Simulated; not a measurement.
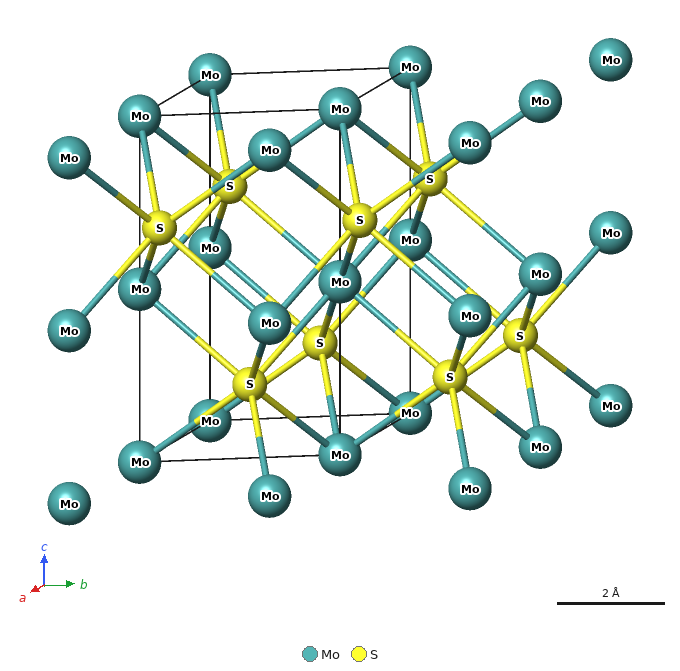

**Figure 1.** The input geometry (ball-and-stick view of the cell of the calculation, repeated 2 × 2 × 1, seen slightly off an axis). An atom can appear more than once, as a periodic image. Near neighbours in the periodic cell (some may lie outside the picture): Mo has 6 S at 2.76 Å; S has 6 Mo at 2.76 Å.

**Geometry relaxation of MoS (part 1 of 2)**

The run: geometry relaxation of MoS (P6₃/mmc, 4 atoms in the cell). Method and program: DFT r2SCAN+U, scalar-relativistic, plane waves, PAW, Ueff = 4.38 eV on Mo d, no spin polarisation.

The structure was built on a prototype by a generator; it need not be a known phase. It belongs to a series of runs on one base structure; here: no spin polarisation.

Input
```yaml
crystal:
  lattice:
    - [3.8118696859, 0.0, 0.0]
    - [-1.9059348429, 3.3011759839, 0.0]
    - [0.0, 0.0, 6.6429060378]
  atoms:
    - { symbol: Mo, position: [0.0, 0.0, 0.0] }
    - { symbol: Mo, position: [0.0, 0.0, 0.5] }
    - { symbol: S, position: [0.3333333333, 0.6666666667, 0.25] }
    - { symbol: S, position: [0.6666666667, 0.3333333333, 0.75] }
basis:
  ecutwfc: 500
kpoints:
  mp_grid: { grid: [12, 12, 6] }
hamiltonian:
  xc: r2scan
  hubbard: { sites: [{ species: Mo, l: d, u_eff: 4.38 }] }
scf:
  occupations: { method: gaussian, width: 0.1 }
output:
  forces: true
  stress: true
  eigenvalues: true
relax:
  adjacent_minimum: "off"
  f_tol: 0.01
  max_steps: 60
  cell: { stress_tol: 0.05 }
```

Run as:
```bash
dft run input.yaml --threads 1 --pin off --max-ram 2560MiB --backend cpu --events-out ev --progress --plain --runs-dir out
```

Log
```
Mo: projections on atomic orbitals take those of the free atom [Ar 3d10] 4s2 4p6 4d5 5s1, of charge +0.00 (hamiltonian.pseudopotentials.projection_atoms); the dataset's partial waves leave at most 6.0e-6 of an orbital's norm unspanned inside its sphere
S: projections on atomic orbitals take those of the free atom [Ne] 3s2 3p4, of charge +0.00 (hamiltonian.pseudopotentials.projection_atoms); the dataset's partial waves leave at most 1.6e-7 of an orbital's norm unspanned inside its sphere
Engine: dft, x86_64-unknown-linux-gnu
Pseudopotentials: kind: paw
Pseudopotential: Mo, paw, valence charge 14, recommended cutoff 500 eV (meta_gga), Mo.paw
Pseudopotential: S, paw, valence charge 6, recommended cutoff 500 eV (meta_gga), S.paw
Functional definition: r2SCAN
  parameter k0 = 0.174
  parameter k1 = 0.065
  parameter a1 = 4.9479
  exchange = r2scan_x(k0 = k0, k1 = k1, a1 = a1)
  correlation = r2scan_c
Crystal: 4 atoms, lattice volume = 83.592 Å³
Basis set: ecut = 500 eV, 2059 PW (Γ), exchange–correlation on 120×120×200 points (64 copies of the dense FFT grid, shifted against one another)
Bands: 24, of which v1, the nominal top of the filled ones, is band 20 counted from 1 (19 counted from 0)
Symmetry: 24 space group operations
Space group: P63/mmc (ITA 194), of the structure as read, at distance tolerance 4.4e-5 Å
k-points: 76 of 864
Non-local potential: Mo, projectors of the file, l = 0: 3, l = 1: 2, l = 2: 2, l = 3: 1
Non-local potential: S, projectors of the file, l = 0: 2, l = 1: 2, l = 2: 2
PAW form: soft (Blöchl's): semilocal exchange-correlation on the pseudo side does not see the compensation charge
PAW frozen core: Mo, regenerated for the run's functional (the file was generated under x = pbe(κ = 0.804, μ = 0.2195149727645171), c = pbe(β = 0.06672455060314922))
PAW frozen core: S, regenerated for the run's functional (the file was generated under x = pbe(κ = 0.804, μ = 0.2195149727645171), c = pbe(β = 0.06672455060314922))
PAW one-centre angular grid: Mo, 590 points (default); XC on 160 Gauss nodes
PAW one-centre angular grid: S, 302 points (default); XC on 160 Gauss nodes
Initial density: superposition of atomic densities (chi_scale 0.1, normalization cell, long waves of neutral atoms under a Hubbard term (reshape's long-wave potential 0.00 eV rms, cloud 2.59 Å wide))
Initial wavefunctions: pseudopotential atomic-orbital guess
Functional: x = r2scan, c = r2scan; τ floored in thin density (d = 2e-4 eV/Å³)
SCF iter   1: F=—  HF=-11734.571335 eV  |F-HF|=—  |Δ(HF+E_count)|=         —  Δρ=5.58e-2  dr2=3.73e0  dr2_τ=2.39e-1  ethr=3.10e-3  ⟨swp⟩=5.1  Hψ=7020  notcnv=0
preconditioner: auto → Kerker (q_TF=auto, 2.413 Å⁻¹)  [metal: Δε(μ)=0.014 eV  Ē_g=6.364 eV  σ=0.100 eV  W_gap=0.08  n_scr=22 (ndim 8)  ℏωp=19.9 eV  f_vac=0.000  D(μ)=4.95/eV (n_scr^D=36)]
SCF iter   2: F=—  HF=-11734.687050 eV  |F-HF|=—  |Δ(HF+E_count)|=   1.16e-1  Δρ=3.93e-2  dr2=6.40e-1  dr2_τ=1.01e-1  ethr=3.10e-3  ⟨swp⟩=3.0  Hψ=4091  notcnv=0
SCF iter   3: F=—  HF=-11736.223651 eV  |F-HF|=—  |Δ(HF+E_count)|=    1.54e0  Δρ=2.93e-2  dr2=2.22e-1  dr2_τ=1.83e-2  ethr=1.60e-3  ⟨swp⟩=2.2  Hψ=3176  notcnv=0
SCF iter   4: F=—  HF=-11737.186211 eV  |F-HF|=—  |Δ(HF+E_count)|=   9.63e-1  Δρ=2.03e-2  dr2=1.44e-1  dr2_τ=8.22e-3  ethr=5.55e-4  ⟨swp⟩=2.9  Hψ=4221  notcnv=0
SCF iter   5: F=—  HF=-11737.715136 eV  |F-HF|=—  |Δ(HF+E_count)|=   5.29e-1  Δρ=4.54e-3  dr2=1.31e-2  dr2_τ=1.96e-3  ethr=3.59e-4  ⟨swp⟩=2.5  Hψ=3809  notcnv=0
SCF iter   6: F=—  HF=-11737.738465 eV  |F-HF|=—  |Δ(HF+E_count)|=   2.33e-2  Δρ=3.05e-3  dr2=4.91e-3  dr2_τ=2.76e-4  ethr=3.28e-5  ⟨swp⟩=2.3  Hψ=3316  notcnv=0
SCF iter   7: F=—  HF=-11737.746755 eV  |F-HF|=—  |Δ(HF+E_count)|=   8.29e-3  Δρ=1.10e-3  dr2=6.80e-4  dr2_τ=5.70e-5  ethr=1.23e-5  ⟨swp⟩=2.0  Hψ=3343  notcnv=0
SCF iter   8: F=—  HF=-11737.747724 eV  |F-HF|=—  |Δ(HF+E_count)|=   9.69e-4  Δρ=3.74e-4  dr2=1.36e-4  dr2_τ=4.23e-6  ethr=1.70e-6  ⟨swp⟩=2.1  Hψ=3197  notcnv=0
SCF iter   9: F=—  HF=-11737.747706 eV  |F-HF|=—  |Δ(HF+E_count)|=   1.83e-5  Δρ=2.77e-4  dr2=3.81e-5  dr2_τ=3.32e-6  ethr=3.41e-7  ⟨swp⟩=2.0  Hψ=3344  notcnv=0
SCF iter  10: F=—  HF=-11737.747759 eV  |F-HF|=—  |Δ(HF+E_count)|=   5.35e-5  Δρ=1.02e-4  dr2=5.35e-6  dr2_τ=5.11e-7  ethr=9.52e-8  ⟨swp⟩=3.0  Hψ=3335  notcnv=0
SCF iter  11: F=—  HF=-11737.747769 eV  |F-HF|=—  |Δ(HF+E_count)|=   9.71e-6  Δρ=1.76e-5  dr2=3.10e-7  dr2_τ=1.88e-8  ethr=1.34e-8  ⟨swp⟩=2.0  Hψ=3347  notcnv=0
SCF iter  12: F=-11737.747769 eV  HF=-11737.747769 eV  |F-HF|=5.18e-8  |Δ(HF+E_count)|=   5.96e-8  Δρ=1.00e-5  dr2=5.32e-8  dr2_τ=2.48e-9  ethr=2.50e-10  ⟨swp⟩=5.7  Hψ=6947  notcnv=0
the search or the solves at the SCF's close seem to have found levels that the self-consistency loop had missed (the run counts 3). By its estimate they hold under 1e-12 electrons; where the run keeps them, the occupations were computed again with them
SCF 1 converged in 12 iterations: F = -11737.747769 eV  dr2 = 5.32e-8
  greatest PAW one-centre occupation: 0.996 electrons in one spin orbital (limit 2), on the Mo atom at site 1 (counted from 0), in its partial waves of l = 0
relax step   1: F+E_penalty+E_count = -11737.74776921 eV  Δ(F+E_penalty+E_count) = +0.000e0 eV  max|allowed force component| = 2.544e-17 eV/Å  Δτ_max = 0.0000 Å  P = -13.098 GPa  Ω = 83.592 Å³  (12 SCF iters, dr2 threshold 1.00e-7 eV, accepted)
Crystal: 4 atoms, lattice volume = 72.454 Å³
Basis set: ecut = 500 eV, 1859 PW (Γ), exchange–correlation on 120×120×200 points (64 copies of the dense FFT grid, shifted against one another)
Initial density: handed on by an earlier stage of this run
Initial wavefunctions: those handed on with the density
iter 1 solved again at ethr=8.59e-5 eV; its pass at ethr=3.10e-3 eV (dr2=3.44e-2 eV) is discarded
SCF iter   1: F=—  HF=-11737.590521 eV  |F-HF|=—  |Δ(HF+E_count)|=         —  Δρ=1.16e-2  dr2=3.44e-2  dr2_τ=6.19e-1  ethr=8.59e-5  ⟨swp⟩=1.0  Hψ=12341  notcnv=0
preconditioner: auto → Kerker (q_TF=auto, 2.471 Å⁻¹)  [metal: Δε(μ)=0.095 eV  Ē_g=7.536 eV  σ=0.100 eV  W_gap=0.49  n_scr=22 (ndim 8)  ℏωp=21.4 eV  f_vac=0.000  D(μ)=1.08/eV (n_scr^D=2)]
SCF iter   2: F=—  HF=-11738.479221 eV  |F-HF|=—  |Δ(HF+E_count)|=   8.89e-1  Δρ=5.77e-3  dr2=6.24e-3  dr2_τ=3.37e-3  ethr=8.59e-5  ⟨swp⟩=2.0  Hψ=3650  notcnv=0
SCF iter   3: F=—  HF=-11738.510667 eV  |F-HF|=—  |Δ(HF+E_count)|=   3.14e-2  Δρ=2.76e-3  dr2=3.28e-3  dr2_τ=3.66e-4  ethr=1.56e-5  ⟨swp⟩=2.4  Hψ=2979  notcnv=0
SCF iter   4: F=—  HF=-11738.516354 eV  |F-HF|=—  |Δ(HF+E_count)|=   5.69e-3  Δρ=1.80e-3  dr2=1.50e-3  dr2_τ=1.20e-4  ethr=8.20e-6  ⟨swp⟩=2.0  Hψ=2605  notcnv=0
SCF iter   5: F=—  HF=-11738.517859 eV  |F-HF|=—  |Δ(HF+E_count)|=   1.51e-3  Δρ=6.45e-4  dr2=2.13e-4  dr2_τ=2.19e-5  ethr=3.74e-6  ⟨swp⟩=2.2  Hψ=2795  notcnv=0
SCF iter   6: F=—  HF=-11738.518147 eV  |F-HF|=—  |Δ(HF+E_count)|=   2.88e-4  Δρ=1.46e-4  dr2=1.23e-5  dr2_τ=5.12e-7  ethr=5.32e-7  ⟨swp⟩=2.0  Hψ=2836  notcnv=0
SCF iter   7: F=—  HF=-11738.518161 eV  |F-HF|=—  |Δ(HF+E_count)|=   1.38e-5  Δρ=2.88e-5  dr2=8.88e-7  dr2_τ=5.42e-8  ethr=3.07e-8  ⟨swp⟩=2.0  Hψ=3221  notcnv=0
SCF iter   8: F=-11738.518161 eV  HF=-11738.518161 eV  |F-HF|=3.56e-8  |Δ(HF+E_count)|=   9.42e-8  Δρ=1.15e-5  dr2=8.19e-8  dr2_τ=4.21e-9  ethr=1.00e-9  ⟨swp⟩=5.3  Hψ=7532  notcnv=0
SCF 2 converged in 8 iterations: F = -11738.518161 eV  dr2 = 8.19e-8
relax step   2: F+E_penalty+E_count = -11738.51816092 eV  Δ(F+E_penalty+E_count) = -7.704e-1 eV  max|allowed force component| = 4.626e-18 eV/Å  Δτ_max = 0.0000 Å  P = -8.213 GPa  Ω = 72.454 Å³  energy of the carried Pulay correction = +3.016e-3 eV  (8 SCF iters, dr2 threshold 4.00e-7 eV, accepted)
Crystal: 4 atoms, lattice volume = 64.341 Å³
Basis set: ecut = 500 eV, 1643 PW (Γ), exchange–correlation on 120×120×200 points (64 copies of the dense FFT grid, shifted against one another)
iter 1 solved again at ethr=9.75e-5 eV; its pass at ethr=3.10e-3 eV (dr2=3.90e-2 eV) is discarded
SCF iter   1: F=—  HF=-11738.091794 eV  |F-HF|=—  |Δ(HF+E_count)|=         —  Δρ=1.27e-2  dr2=3.97e-2  dr2_τ=4.65e-1  ethr=9.75e-5  ⟨swp⟩=1.0  Hψ=12269  notcnv=0
preconditioner: auto → Kerker (q_TF=auto, 2.520 Å⁻¹)  [metal: Δε(μ)=0.017 eV  Ē_g=7.938 eV  σ=0.100 eV  W_gap=0.10  n_scr=22 (ndim 8)  ℏωp=22.7 eV  f_vac=0.000  D(μ)=2.51/eV (n_scr^D=22)]
SCF iter   2: F=—  HF=-11738.769225 eV  |F-HF|=—  |Δ(HF+E_count)|=   6.77e-1  Δρ=6.26e-3  dr2=7.39e-3  dr2_τ=1.99e-3  ethr=9.75e-5  ⟨swp⟩=2.0  Hψ=3648  notcnv=0
SCF iter   3: F=—  HF=-11738.806204 eV  |F-HF|=—  |Δ(HF+E_count)|=   3.70e-2  Δρ=3.37e-3  dr2=3.80e-3  dr2_τ=4.30e-4  ethr=1.85e-5  ⟨swp⟩=2.4  Hψ=3050  notcnv=0
SCF iter   4: F=—  HF=-11738.812983 eV  |F-HF|=—  |Δ(HF+E_count)|=   6.78e-3  Δρ=1.93e-3  dr2=1.38e-3  dr2_τ=1.58e-4  ethr=9.50e-6  ⟨swp⟩=2.1  Hψ=2743  notcnv=0
SCF iter   5: F=—  HF=-11738.814139 eV  |F-HF|=—  |Δ(HF+E_count)|=   1.16e-3  Δρ=7.28e-4  dr2=2.30e-4  dr2_τ=1.80e-5  ethr=3.45e-6  ⟨swp⟩=2.5  Hψ=3214  notcnv=0
SCF iter   6: F=—  HF=-11738.814395 eV  |F-HF|=—  |Δ(HF+E_count)|=   2.56e-4  Δρ=2.50e-4  dr2=2.81e-5  dr2_τ=1.35e-6  ethr=5.75e-7  ⟨swp⟩=2.0  Hψ=2776  notcnv=0
SCF iter   7: F=—  HF=-11738.814430 eV  |F-HF|=—  |Δ(HF+E_count)|=   3.52e-5  Δρ=6.17e-5  dr2=1.96e-6  dr2_τ=1.73e-7  ethr=7.03e-8  ⟨swp⟩=2.0  Hψ=2877  notcnv=0
SCF iter   8: F=-11738.814431 eV  HF=-11738.814431 eV  |F-HF|=8.00e-8  |Δ(HF+E_count)|=   1.26e-6  Δρ=2.01e-5  dr2=1.85e-7  dr2_τ=1.47e-8  ethr=1.00e-9  ⟨swp⟩=6.1  Hψ=8550  notcnv=0
SCF 3 converged in 8 iterations: F = -11738.814431 eV  dr2 = 1.85e-7
relax step   3: F+E_penalty+E_count = -11738.81443149 eV  Δ(F+E_penalty+E_count) = -2.963e-1 eV  max|allowed force component| = 1.446e-17 eV/Å  Δτ_max = 0.0000 Å  P = -0.490 GPa  Ω = 64.341 Å³  energy of the carried Pulay correction = +5.371e-3 eV  (8 SCF iters, dr2 threshold 4.00e-7 eV, accepted)
Crystal: 4 atoms, lattice volume = 63.621 Å³
Basis set: ecut = 500 eV, 1619 PW (Γ), exchange–correlation on 120×120×200 points (64 copies of the dense FFT grid, shifted against one another)
iter 1 solved again at ethr=1.96e-5 eV; its pass at ethr=3.10e-3 eV (dr2=7.86e-3 eV) is discarded
SCF iter   1: F=—  HF=-11738.795232 eV  |F-HF|=—  |Δ(HF+E_count)|=         —  Δρ=3.80e-3  dr2=6.92e-3  dr2_τ=1.89e-2  ethr=1.96e-5  ⟨swp⟩=2.0  Hψ=11880  notcnv=0
preconditioner: auto → Kerker (q_TF=auto, 2.525 Å⁻¹)  [metal: Δε(μ)=0.005 eV  Ē_g=7.775 eV  σ=0.100 eV  W_gap=0.03  n_scr=22 (ndim 8)  ℏωp=22.8 eV  f_vac=0.000  D(μ)=2.61/eV (n_scr^D=22)]
SCF iter   2: F=—  HF=-11738.815598 eV  |F-HF|=—  |Δ(HF+E_count)|=   2.04e-2  Δρ=1.87e-3  dr2=1.13e-3  dr2_τ=1.32e-4  ethr=1.73e-5  ⟨swp⟩=2.0  Hψ=3049  notcnv=0
SCF iter   3: F=—  HF=-11738.816756 eV  |F-HF|=—  |Δ(HF+E_count)|=   1.16e-3  Δρ=7.57e-4  dr2=2.33e-4  dr2_τ=1.16e-5  ethr=2.81e-6  ⟨swp⟩=2.7  Hψ=3266  notcnv=0
SCF iter   4: F=—  HF=-11738.817130 eV  |F-HF|=—  |Δ(HF+E_count)|=   3.73e-4  Δρ=3.03e-4  dr2=2.93e-5  dr2_τ=3.84e-6  ethr=5.83e-7  ⟨swp⟩=2.0  Hψ=2878  notcnv=0
SCF iter   5: F=—  HF=-11738.817172 eV  |F-HF|=—  |Δ(HF+E_count)|=   4.23e-5  Δρ=1.05e-4  dr2=5.47e-6  dr2_τ=5.73e-7  ethr=7.34e-8  ⟨swp⟩=2.0  Hψ=3047  notcnv=0
SCF iter   6: F=—  HF=-11738.817177 eV  |F-HF|=—  |Δ(HF+E_count)|=   4.75e-6  Δρ=3.82e-5  dr2=1.11e-6  dr2_τ=6.62e-8  ethr=1.37e-8  ⟨swp⟩=2.0  Hψ=3353  notcnv=0
SCF iter   7: F=-11738.817177 eV  HF=-11738.817177 eV  |F-HF|=1.11e-10  |Δ(HF+E_count)|=   1.16e-7  Δρ=1.14e-5  dr2=1.17e-7  dr2_τ=2.97e-9  ethr=1.00e-9  ⟨swp⟩=5.6  Hψ=7837  notcnv=0
SCF 4 converged in 7 iterations: F = -11738.817177 eV  dr2 = 1.17e-7
relax step   4: F+E_penalty+E_count = -11738.81717685 eV  Δ(F+E_penalty+E_count) = -2.745e-3 eV  max|allowed force component| = 2.111e-17 eV/Å  Δτ_max = 0.0000 Å  P = -0.241 GPa  Ω = 63.621 Å³  energy of the carried Pulay correction = +5.513e-3 eV  (7 SCF iters, dr2 threshold 4.00e-7 eV, accepted)
Crystal: 4 atoms, lattice volume = 63.654 Å³
Basis set: ecut = 500 eV, 1631 PW (Γ), exchange–correlation on 120×120×200 points (64 copies of the dense FFT grid, shifted against one another)
iter 1 solved again at ethr=2.68e-6 eV; its pass at ethr=3.10e-3 eV (dr2=1.07e-3 eV) is discarded
SCF iter   1: F=—  HF=-11738.817236 eV  |F-HF|=—  |Δ(HF+E_count)|=         —  Δρ=1.45e-3  dr2=1.13e-3  dr2_τ=2.74e-3  ethr=2.68e-6  ⟨swp⟩=3.0  Hψ=10859  notcnv=0
preconditioner: auto → Kerker (q_TF=auto, 2.525 Å⁻¹)  [metal: Δε(μ)=0.013 eV  Ē_g=7.721 eV  σ=0.100 eV  W_gap=0.07  n_scr=22 (ndim 8)  ℏωp=22.8 eV  f_vac=0.000  D(μ)=2.71/eV (n_scr^D=22)]
SCF iter   2: F=—  HF=-11738.819569 eV  |F-HF|=—  |Δ(HF+E_count)|=   2.33e-3  Δρ=7.17e-4  dr2=1.88e-4  dr2_τ=1.89e-5  ethr=2.68e-6  ⟨swp⟩=2.0  Hψ=3196  notcnv=0
SCF iter   3: F=—  HF=-11738.819667 eV  |F-HF|=—  |Δ(HF+E_count)|=   9.75e-5  Δρ=2.65e-4  dr2=3.58e-5  dr2_τ=1.08e-6  ethr=4.69e-7  ⟨swp⟩=2.5  Hψ=3007  notcnv=0
SCF iter   4: F=—  HF=-11738.819698 eV  |F-HF|=—  |Δ(HF+E_count)|=   3.10e-5  Δρ=9.76e-5  dr2=2.91e-6  dr2_τ=3.45e-7  ethr=8.95e-8  ⟨swp⟩=2.0  Hψ=2984  notcnv=0
SCF iter   5: F=—  HF=-11738.819703 eV  |F-HF|=—  |Δ(HF+E_count)|=   5.17e-6  Δρ=4.66e-5  dr2=1.08e-6  dr2_τ=7.45e-8  ethr=1.00e-9  ⟨swp⟩=6.5  Hψ=8474  notcnv=0
SCF iter   6: F=-11738.819704 eV  HF=-11738.819704 eV  |F-HF|=2.35e-8  |Δ(HF+E_count)|=   9.06e-7  Δρ=2.08e-5  dr2=3.61e-7  dr2_τ=8.39e-9  ethr=1.00e-9  ⟨swp⟩=3.0  Hψ=7592  notcnv=0
SCF 5 converged in 6 iterations: F = -11738.819704 eV  dr2 = 3.61e-7
relax step   5: F+E_penalty+E_count = -11738.81970369 eV  Δ(F+E_penalty+E_count) = -2.527e-3 eV  max|allowed force component| = 5.782e-18 eV/Å  Δτ_max = 0.0000 Å  P = +0.110 GPa  Ω = 63.654 Å³  energy of the carried Pulay correction = +5.541e-3 eV  (6 SCF iters, dr2 threshold 4.00e-7 eV, accepted)
Crystal: 4 atoms, lattice volume = 63.721 Å³
iter 1 solved again at ethr=1.02e-8 eV; its pass at ethr=3.10e-3 eV (dr2=4.08e-6 eV) is discarded
```

Run time: the r2SCAN+U cell relaxation behind this (4 atoms in its input) took 5.2 min on one thread of Intel Xeon at 2.5 GHz (Skylake/Cascade Lake), with a peak memory of 0.82 GiB. The host was shared, and the program was a development build.
